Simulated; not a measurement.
**Run report: BH5O, molecular dynamics (part 1 of 4)**

System: BH5O.
Method: RKS B3LYP/def2-SVPD.

It belongs to a series of runs on one base structure; here: dynamics from the highest image of the converged band. Figures and captions count atoms from 1; the log counts them from 0 in places.

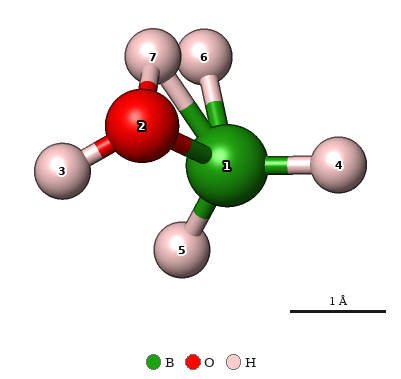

**Figure 1.** The input geometry (ball-and-stick view, seen at a tilt; atoms are numbered from 1 in the order of the input).

**Input**
```yaml
crystal:
  periodic: [false, false, false]
  atoms:
    - { symbol: B, position_ang: [-0.00496, 0.222886, 0.111327] }
    - { symbol: O, position_ang: [0.057774, -0.100382, 1.664409] }
    - { symbol: H, position_ang: [-0.798095, -0.399105, 1.994757] }
    - { symbol: H, position_ang: [1.022809, -0.045764, -0.448325] }
    - { symbol: H, position_ang: [-1.067062, -0.039336, -0.39025] }
    - { symbol: H, position_ang: [0.005215, 1.557118, 0.302629] }
    - { symbol: H, position_ang: [-0.003982, 1.085384, 1.221053] }
basis:
  gaussian: { orbitals: def2-SVPD }
hamiltonian:
  xc: b3lyp
md:
  timestep: 0.5
  n_steps: 200
  ensemble: nve
  temperature: 100.0
  initial_velocities: maxwell_boltzmann
  seed: 9790
```

Run on 2 threads of AMD EPYC (Zen 3), 24 GiB of memory available, shared host.

Run as:
```bash
dft run input.yaml --threads 2 --pin off --max-ram 3072MiB --backend cpu --events-out ev --progress --plain --runs-dir out
```

**Output**
```
Engine: dft, x86_64-unknown-linux-gnu
Functional definition: B3LYP
  parameter a0 = 0.2
  parameter ax = 0.72
  parameter ac = 0.81
  exchange = (1 - a0 - ax)*slater_x + ax*b88_x + a0*exact_x
  correlation = (1 - ac)*vwn_rpa_c + ac*lyp_c
664 factors; their error is unknown
mean field evaluation 1: about -2797.5461 eV, gradient 4.6e1 eV
mean field evaluation 2: about -2789.4480 eV, gradient 8.1e1 eV
mean field evaluation 4: about -2801.6295 eV, gradient 2.2e0 eV
mean field evaluation 8: about -2801.6388 eV, gradient 1.9e-2 eV
mean field -2801.63878870 eV, -102.9583264657 hartree, gradient 2.0e-5 eV, S^2 0.000000; 0 other end points of the search recorded, 0 dependent functions left out
the calculation of the forces begins
reference -2801.63901364 eV, -102.9583347321 hartree; 9, 9 occupied and 74, 74 virtual orbitals, 664 factors
md step     0: t =     0.00 fs  T =   100.0 K  F+E_penalty+E_count = -2801.63878870 eV  E_kin = 0.064630 eV  conserved = -2801.57415870 eV  (26 SCF iters)
these checks for a lower state are left out or cut short: starts, cluster_reference, orbital_swaps, neighbouring_geometries, increment
664 factors; their error is unknown
mean field evaluation 16: about -2801.6407 eV, gradient 1.1e-3 eV
mean field -2801.63666871 eV, -102.9582485575 hartree, gradient 1.1e-5 eV, S^2 0.000000; 0 other end points of the search recorded, 0 dependent functions left out
the calculation of the forces begins
reference -2801.63689387 eV, -102.9582568322 hartree; 9, 9 occupied and 74, 74 virtual orbitals, 664 factors
md step     1: t =     0.50 fs  T =    96.8 K  F+E_penalty+E_count = -2801.63666871 eV  E_kin = 0.062566 eV  conserved = -2801.57410264 eV  (32 SCF iters)
[... from here on the SCF iterations and repeated set-up lines of each step are left out, up to the last step ...]
md step     2: t =     1.00 fs  T =    88.2 K  F+E_penalty+E_count = -2801.63096134 eV  E_kin = 0.056982 eV  conserved = -2801.57397899 eV  (33 SCF iters)
md step     3: t =     1.50 fs  T =    76.9 K  F+E_penalty+E_count = -2801.62357089 eV  E_kin = 0.049730 eV  conserved = -2801.57384054 eV  (32 SCF iters)
md step     4: t =     2.00 fs  T =    66.4 K  F+E_penalty+E_count = -2801.61665508 eV  E_kin = 0.042918 eV  conserved = -2801.57373753 eV  (32 SCF iters)
md step     5: t =     2.50 fs  T =    59.0 K  F+E_penalty+E_count = -2801.61183034 eV  E_kin = 0.038128 eV  conserved = -2801.57370194 eV  (31 SCF iters)
md step     6: t =     3.00 fs  T =    55.6 K  F+E_penalty+E_count = -2801.60965638 eV  E_kin = 0.035916 eV  conserved = -2801.57374087 eV  (32 SCF iters)
md step     7: t =     3.50 fs  T =    55.2 K  F+E_penalty+E_count = -2801.60952896 eV  E_kin = 0.035696 eV  conserved = -2801.57383341 eV  (32 SCF iters)
md step     8: t =     4.00 fs  T =    55.8 K  F+E_penalty+E_count = -2801.61001976 eV  E_kin = 0.036085 eV  conserved = -2801.57393490 eV  (32 SCF iters)
md step     9: t =     4.50 fs  T =    55.1 K  F+E_penalty+E_count = -2801.60958436 eV  E_kin = 0.035593 eV  conserved = -2801.57399124 eV  (33 SCF iters)
md step    10: t =     5.00 fs  T =    51.7 K  F+E_penalty+E_count = -2801.60739832 eV  E_kin = 0.033434 eV  conserved = -2801.57396428 eV  (32 SCF iters)
md step    11: t =     5.50 fs  T =    46.5 K  F+E_penalty+E_count = -2801.60392399 eV  E_kin = 0.030065 eV  conserved = -2801.57385872 eV  (33 SCF iters)
md step    12: t =     6.00 fs  T =    41.9 K  F+E_penalty+E_count = -2801.60081209 eV  E_kin = 0.027083 eV  conserved = -2801.57372885 eV  (32 SCF iters)
md step    13: t =     6.50 fs  T =    40.9 K  F+E_penalty+E_count = -2801.60006187 eV  E_kin = 0.026413 eV  conserved = -2801.57364895 eV  (33 SCF iters)
md step    14: t =     7.00 fs  T =    45.2 K  F+E_penalty+E_count = -2801.60290180 eV  E_kin = 0.029241 eV  conserved = -2801.57366081 eV  (31 SCF iters)
md step    15: t =     7.50 fs  T =    54.8 K  F+E_penalty+E_count = -2801.60916574 eV  E_kin = 0.035423 eV  conserved = -2801.57374243 eV  (32 SCF iters)
md step    16: t =     8.00 fs  T =    67.8 K  F+E_penalty+E_count = -2801.61762111 eV  E_kin = 0.043794 eV  conserved = -2801.57382721 eV  (27 SCF iters)
md step    17: t =     8.50 fs  T =    82.2 K  F+E_penalty+E_count = -2801.62697088 eV  E_kin = 0.053116 eV  conserved = -2801.57385440 eV  (32 SCF iters)
md step    18: t =     9.00 fs  T =    97.5 K  F+E_penalty+E_count = -2801.63678891 eV  E_kin = 0.062983 eV  conserved = -2801.57380607 eV  (32 SCF iters)
md step    19: t =     9.50 fs  T =   114.7 K  F+E_penalty+E_count = -2801.64782374 eV  E_kin = 0.074115 eV  conserved = -2801.57370866 eV  (32 SCF iters)
md step    20: t =    10.00 fs  T =   136.2 K  F+E_penalty+E_count = -2801.66161987 eV  E_kin = 0.088009 eV  conserved = -2801.57361057 eV  (32 SCF iters)
md step    21: t =    10.50 fs  T =   164.4 K  F+E_penalty+E_count = -2801.67978000 eV  E_kin = 0.106223 eV  conserved = -2801.57355705 eV  (32 SCF iters)
md step    22: t =    11.00 fs  T =   200.7 K  F+E_penalty+E_count = -2801.70325832 eV  E_kin = 0.129685 eV  conserved = -2801.57357352 eV  (31 SCF iters)
md step    23: t =    11.50 fs  T =   244.9 K  F+E_penalty+E_count = -2801.73195779 eV  E_kin = 0.158300 eV  conserved = -2801.57365801 eV  (31 SCF iters)
md step    24: t =    12.00 fs  T =   295.5 K  F+E_penalty+E_count = -2801.76476124 eV  E_kin = 0.190981 eV  conserved = -2801.57378013 eV  (31 SCF iters)
md step    25: t =    12.50 fs  T =   349.9 K  F+E_penalty+E_count = -2801.80001020 eV  E_kin = 0.226123 eV  conserved = -2801.57388734 eV  (31 SCF iters)
md step    26: t =    13.00 fs  T =   406.0 K  F+E_penalty+E_count = -2801.83632064 eV  E_kin = 0.262399 eV  conserved = -2801.57392168 eV  (31 SCF iters)
md step    27: t =    13.50 fs  T =   463.6 K  F+E_penalty+E_count = -2801.87345512 eV  E_kin = 0.299606 eV  conserved = -2801.57384872 eV  (30 SCF iters)
md step    28: t =    14.00 fs  T =   524.7 K  F+E_penalty+E_count = -2801.91280020 eV  E_kin = 0.339112 eV  conserved = -2801.57368861 eV  (30 SCF iters)
md step    29: t =    14.50 fs  T =   593.3 K  F+E_penalty+E_count = -2801.95700435 eV  E_kin = 0.383482 eV  conserved = -2801.57352267 eV  (31 SCF iters)
md step    30: t =    15.00 fs  T =   673.5 K  F+E_penalty+E_count = -2802.00871564 eV  E_kin = 0.435262 eV  conserved = -2801.57345412 eV  (32 SCF iters)
md step    31: t =    15.50 fs  T =   766.7 K  F+E_penalty+E_count = -2802.06902816 eV  E_kin = 0.495489 eV  conserved = -2801.57353940 eV  (32 SCF iters)
md step    32: t =    16.00 fs  T =   871.0 K  F+E_penalty+E_count = -2802.13665761 eV  E_kin = 0.562914 eV  conserved = -2801.57374353 eV  (31 SCF iters)
md step    33: t =    16.50 fs  T =   981.8 K  F+E_penalty+E_count = -2802.20848594 eV  E_kin = 0.634522 eV  conserved = -2801.57396355 eV  (31 SCF iters)
md step    34: t =    17.00 fs  T =  1094.0 K  F+E_penalty+E_count = -2802.28112587 eV  E_kin = 0.707025 eV  conserved = -2801.57410120 eV  (27 SCF iters)
md step    35: t =    17.50 fs  T =  1204.3 K  F+E_penalty+E_count = -2802.35244479 eV  E_kin = 0.778325 eV  conserved = -2801.57411932 eV  (31 SCF iters)
md step    36: t =    18.00 fs  T =  1312.3 K  F+E_penalty+E_count = -2802.42216459 eV  E_kin = 0.848112 eV  conserved = -2801.57405227 eV  (32 SCF iters)
md step    37: t =    18.50 fs  T =  1419.5 K  F+E_penalty+E_count = -2802.49136823 eV  E_kin = 0.917394 eV  conserved = -2801.57397400 eV  (31 SCF iters)
md step    38: t =    19.00 fs  T =  1527.8 K  F+E_penalty+E_count = -2802.56137030 eV  E_kin = 0.987414 eV  conserved = -2801.57395625 eV  (31 SCF iters)
md step    39: t =    19.50 fs  T =  1637.9 K  F+E_penalty+E_count = -2802.63259514 eV  E_kin = 1.058558 eV  conserved = -2801.57403693 eV  (30 SCF iters)
md step    40: t =    20.00 fs  T =  1748.0 K  F+E_penalty+E_count = -2802.70396993 eV  E_kin = 1.129764 eV  conserved = -2801.57420605 eV  (30 SCF iters)
md step    41: t =    20.50 fs  T =  1854.7 K  F+E_penalty+E_count = -2802.77307044 eV  E_kin = 1.198660 eV  conserved = -2801.57440998 eV  (30 SCF iters)
md step    42: t =    21.00 fs  T =  1953.2 K  F+E_penalty+E_count = -2802.83694568 eV  E_kin = 1.262369 eV  conserved = -2801.57457690 eV  (28 SCF iters)
md step    43: t =    21.50 fs  T =  2040.2 K  F+E_penalty+E_count = -2802.89321666 eV  E_kin = 1.318559 eV  conserved = -2801.57465736 eV  (28 SCF iters)
md step    44: t =    22.00 fs  T =  2113.8 K  F+E_penalty+E_count = -2802.94083195 eV  E_kin = 1.366176 eV  conserved = -2801.57465636 eV  (28 SCF iters)
md step    45: t =    22.50 fs  T =  2174.5 K  F+E_penalty+E_count = -2802.98000580 eV  E_kin = 1.405377 eV  conserved = -2801.57462871 eV  (29 SCF iters)
md step    46: t =    23.00 fs  T =  2223.1 K  F+E_penalty+E_count = -2803.01141235 eV  E_kin = 1.436776 eV  conserved = -2801.57463637 eV  (30 SCF iters)
md step    47: t =    23.50 fs  T =  2259.9 K  F+E_penalty+E_count = -2803.03525848 eV  E_kin = 1.460554 eV  conserved = -2801.57470435 eV  (29 SCF iters)
md step    48: t =    24.00 fs  T =  2283.9 K  F+E_penalty+E_count = -2803.05089288 eV  E_kin = 1.476086 eV  conserved = -2801.57480731 eV  (28 SCF iters)
md step    49: t =    24.50 fs  T =  2293.5 K  F+E_penalty+E_count = -2803.05717434 eV  E_kin = 1.482290 eV  conserved = -2801.57488482 eV  (28 SCF iters)
md step    50: t =    25.00 fs  T =  2287.6 K  F+E_penalty+E_count = -2803.05336530 eV  E_kin = 1.478492 eV  conserved = -2801.57487370 eV  (28 SCF iters)
md step    51: t =    25.50 fs  T =  2267.3 K  F+E_penalty+E_count = -2803.04007298 eV  E_kin = 1.465335 eV  conserved = -2801.57473810 eV  (29 SCF iters)
md step    52: t =    26.00 fs  T =  2236.2 K  F+E_penalty+E_count = -2803.01974783 eV  E_kin = 1.445254 eV  conserved = -2801.57449408 eV  (29 SCF iters)
md step    53: t =    26.50 fs  T =  2200.6 K  F+E_penalty+E_count = -2802.99641911 eV  E_kin = 1.422220 eV  conserved = -2801.57419921 eV  (25 SCF iters)
md step    54: t =    27.00 fs  T =  2167.5 K  F+E_penalty+E_count = -2802.97479876 eV  E_kin = 1.400874 eV  conserved = -2801.57392447 eV  (29 SCF iters)
md step    55: t =    27.50 fs  T =  2143.7 K  F+E_penalty+E_count = -2802.95918101 eV  E_kin = 1.385455 eV  conserved = -2801.57372637 eV  (28 SCF iters)
md step    56: t =    28.00 fs  T =  2133.6 K  F+E_penalty+E_count = -2802.95259121 eV  E_kin = 1.378966 eV  conserved = -2801.57362489 eV  (28 SCF iters)
md step    57: t =    28.50 fs  T =  2139.6 K  F+E_penalty+E_count = -2802.95646800 eV  E_kin = 1.382854 eV  conserved = -2801.57361445 eV  (29 SCF iters)
md step    58: t =    29.00 fs  T =  2161.6 K  F+E_penalty+E_count = -2802.97074839 eV  E_kin = 1.397061 eV  conserved = -2801.57368755 eV  (30 SCF iters)
md step    59: t =    29.50 fs  T =  2197.4 K  F+E_penalty+E_count = -2802.99402308 eV  E_kin = 1.420180 eV  conserved = -2801.57384314 eV  (28 SCF iters)
md step    60: t =    30.00 fs  T =  2242.8 K  F+E_penalty+E_count = -2803.02362313 eV  E_kin = 1.449554 eV  conserved = -2801.57406960 eV  (28 SCF iters)
md step    61: t =    30.50 fs  T =  2292.3 K  F+E_penalty+E_count = -2803.05584758 eV  E_kin = 1.481523 eV  conserved = -2801.57432467 eV  (28 SCF iters)
md step    62: t =    31.00 fs  T =  2339.6 K  F+E_penalty+E_count = -2803.08664832 eV  E_kin = 1.512114 eV  conserved = -2801.57453466 eV  (29 SCF iters)
md step    63: t =    31.50 fs  T =  2379.8 K  F+E_penalty+E_count = -2803.11272437 eV  E_kin = 1.538082 eV  conserved = -2801.57464232 eV  (29 SCF iters)
md step    64: t =    32.00 fs  T =  2410.2 K  F+E_penalty+E_count = -2803.13233673 eV  E_kin = 1.557684 eV  conserved = -2801.57465258 eV  (29 SCF iters)
md step    65: t =    32.50 fs  T =  2430.1 K  F+E_penalty+E_count = -2803.14520224 eV  E_kin = 1.570580 eV  conserved = -2801.57462214 eV  (29 SCF iters)
md step    66: t =    33.00 fs  T =  2440.1 K  F+E_penalty+E_count = -2803.15166400 eV  E_kin = 1.577068 eV  conserved = -2801.57459636 eV  (29 SCF iters)
md step    67: t =    33.50 fs  T =  2440.7 K  F+E_penalty+E_count = -2803.15200581 eV  E_kin = 1.577431 eV  conserved = -2801.57457469 eV  (29 SCF iters)
md step    68: t =    34.00 fs  T =  2432.1 K  F+E_penalty+E_count = -2803.14642443 eV  E_kin = 1.571895 eV  conserved = -2801.57452967 eV  (31 SCF iters)
md step    69: t =    34.50 fs  T =  2415.3 K  F+E_penalty+E_count = -2803.13541934 eV  E_kin = 1.560978 eV  conserved = -2801.57444179 eV  (30 SCF iters)
md step    70: t =    35.00 fs  T =  2391.7 K  F+E_penalty+E_count = -2803.12009749 eV  E_kin = 1.545784 eV  conserved = -2801.57431320 eV  (30 SCF iters)
md step    71: t =    35.50 fs  T =  2364.3 K  F+E_penalty+E_count = -2803.10218013 eV  E_kin = 1.528023 eV  conserved = -2801.57415716 eV  (26 SCF iters)
md step    72: t =    36.00 fs  T =  2336.1 K  F+E_penalty+E_count = -2803.08383283 eV  E_kin = 1.509844 eV  conserved = -2801.57398839 eV  (29 SCF iters)
md step    73: t =    36.50 fs  T =  2311.0 K  F+E_penalty+E_count = -2803.06743147 eV  E_kin = 1.493599 eV  conserved = -2801.57383237 eV  (30 SCF iters)
md step    74: t =    37.00 fs  T =  2292.1 K  F+E_penalty+E_count = -2803.05514597 eV  E_kin = 1.481409 eV  conserved = -2801.57373714 eV  (30 SCF iters)
md step    75: t =    37.50 fs  T =  2281.4 K  F+E_penalty+E_count = -2803.04821123 eV  E_kin = 1.474455 eV  conserved = -2801.57375660 eV  (29 SCF iters)
md step    76: t =    38.00 fs  T =  2278.0 K  F+E_penalty+E_count = -2803.04615985 eV  E_kin = 1.472258 eV  conserved = -2801.57390187 eV  (29 SCF iters)
md step    77: t =    38.50 fs  T =  2278.5 K  F+E_penalty+E_count = -2803.04672039 eV  E_kin = 1.472615 eV  conserved = -2801.57410491 eV  (29 SCF iters)
md step    78: t =    39.00 fs  T =  2278.6 K  F+E_penalty+E_count = -2803.04687541 eV  E_kin = 1.472631 eV  conserved = -2801.57424484 eV  (29 SCF iters)
md step    79: t =    39.50 fs  T =  2275.2 K  F+E_penalty+E_count = -2803.04466305 eV  E_kin = 1.470435 eV  conserved = -2801.57422827 eV  (30 SCF iters)
md step    80: t =    40.00 fs  T =  2269.0 K  F+E_penalty+E_count = -2803.04053230 eV  E_kin = 1.466473 eV  conserved = -2801.57405930 eV  (29 SCF iters)
md step    81: t =    40.50 fs  T =  2264.3 K  F+E_penalty+E_count = -2803.03723410 eV  E_kin = 1.463394 eV  conserved = -2801.57384044 eV  (29 SCF iters)
md step    82: t =    41.00 fs  T =  2266.0 K  F+E_penalty+E_count = -2803.03823774 eV  E_kin = 1.464532 eV  conserved = -2801.57370582 eV  (29 SCF iters)
md step    83: t =    41.50 fs  T =  2277.5 K  F+E_penalty+E_count = -2803.04568088 eV  E_kin = 1.471946 eV  conserved = -2801.57373530 eV  (30 SCF iters)
md step    84: t =    42.00 fs  T =  2298.0 K  F+E_penalty+E_count = -2803.05913356 eV  E_kin = 1.485220 eV  conserved = -2801.57391335 eV  (30 SCF iters)
md step    85: t =    42.50 fs  T =  2323.5 K  F+E_penalty+E_count = -2803.07581269 eV  E_kin = 1.501662 eV  conserved = -2801.57415093 eV  (29 SCF iters)
md step    86: t =    43.00 fs  T =  2348.1 K  F+E_penalty+E_count = -2803.09193836 eV  E_kin = 1.517596 eV  conserved = -2801.57434264 eV  (29 SCF iters)
md step    87: t =    43.50 fs  T =  2367.3 K  F+E_penalty+E_count = -2803.10438667 eV  E_kin = 1.529972 eV  conserved = -2801.57441474 eV  (30 SCF iters)
md step    88: t =    44.00 fs  T =  2378.9 K  F+E_penalty+E_count = -2803.11186757 eV  E_kin = 1.537514 eV  conserved = -2801.57435313 eV  (30 SCF iters)
md step    89: t =    44.50 fs  T =  2384.3 K  F+E_penalty+E_count = -2803.11517108 eV  E_kin = 1.540962 eV  conserved = -2801.57420899 eV  (25 SCF iters)
md step    90: t =    45.00 fs  T =  2386.4 K  F+E_penalty+E_count = -2803.11638470 eV  E_kin = 1.542305 eV  conserved = -2801.57408002 eV  (30 SCF iters)
md step    91: t =    45.50 fs  T =  2388.0 K  F+E_penalty+E_count = -2803.11742359 eV  E_kin = 1.543370 eV  conserved = -2801.57405380 eV  (30 SCF iters)
md step    92: t =    46.00 fs  T =  2389.9 K  F+E_penalty+E_count = -2803.11872374 eV  E_kin = 1.544575 eV  conserved = -2801.57414831 eV  (30 SCF iters)
md step    93: t =    46.50 fs  T =  2390.0 K  F+E_penalty+E_count = -2803.11897999 eV  E_kin = 1.544681 eV  conserved = -2801.57429870 eV  (30 SCF iters)
md step    94: t =    47.00 fs  T =  2385.4 K  F+E_penalty+E_count = -2803.11611388 eV  E_kin = 1.541710 eV  conserved = -2801.57440403 eV  (31 SCF iters)
md step    95: t =    47.50 fs  T =  2374.1 K  F+E_penalty+E_count = -2803.10878537 eV  E_kin = 1.534394 eV  conserved = -2801.57439133 eV  (31 SCF iters)
md step    96: t =    48.00 fs  T =  2356.9 K  F+E_penalty+E_count = -2803.09749591 eV  E_kin = 1.523245 eV  conserved = -2801.57425118 eV  (29 SCF iters)
md step    97: t =    48.50 fs  T =  2337.4 K  F+E_penalty+E_count = -2803.08470127 eV  E_kin = 1.510659 eV  conserved = -2801.57404261 eV  (30 SCF iters)
md step    98: t =    49.00 fs  T =  2320.9 K  F+E_penalty+E_count = -2803.07385871 eV  E_kin = 1.499989 eV  conserved = -2801.57386938 eV  (30 SCF iters)
md step    99: t =    49.50 fs  T =  2311.6 K  F+E_penalty+E_count = -2803.06779878 eV  E_kin = 1.493968 eV  conserved = -2801.57383030 eV  (30 SCF iters)
md step   100: t =    50.00 fs  T =  2310.5 K  F+E_penalty+E_count = -2803.06721279 eV  E_kin = 1.493255 eV  conserved = -2801.57395779 eV  (30 SCF iters)
md step   101: t =    50.50 fs  T =  2314.7 K  F+E_penalty+E_count = -2803.07018228 eV  E_kin = 1.495996 eV  conserved = -2801.57418671 eV  (30 SCF iters)
md step   102: t =    51.00 fs  T =  2319.1 K  F+E_penalty+E_count = -2803.07319900 eV  E_kin = 1.498814 eV  conserved = -2801.57438510 eV  (30 SCF iters)
md step   103: t =    51.50 fs  T =  2319.0 K  F+E_penalty+E_count = -2803.07318447 eV  E_kin = 1.498749 eV  conserved = -2801.57443521 eV  (29 SCF iters)
md step   104: t =    52.00 fs  T =  2313.2 K  F+E_penalty+E_count = -2803.06929782 eV  E_kin = 1.494991 eV  conserved = -2801.57430635 eV  (29 SCF iters)
md step   105: t =    52.50 fs  T =  2304.4 K  F+E_penalty+E_count = -2803.06343129 eV  E_kin = 1.489361 eV  conserved = -2801.57407065 eV  (29 SCF iters)
md step   106: t =    53.00 fs  T =  2298.2 K  F+E_penalty+E_count = -2803.05915081 eV  E_kin = 1.485300 eV  conserved = -2801.57385129 eV  (25 SCF iters)
md step   107: t =    53.50 fs  T =  2299.4 K  F+E_penalty+E_count = -2803.05984521 eV  E_kin = 1.486102 eV  conserved = -2801.57374327 eV  (30 SCF iters)
md step   108: t =    54.00 fs  T =  2310.8 K  F+E_penalty+E_count = -2803.06726593 eV  E_kin = 1.493498 eV  conserved = -2801.57376825 eV  (29 SCF iters)
```

Cost: the B3LYP/def2-SVPD dynamics run behind this (7 atoms in its input) took 2.1 min on 2 threads of AMD EPYC 7B13 (Zen 3). The machine was shared, so the time is rough. The program was a development build.
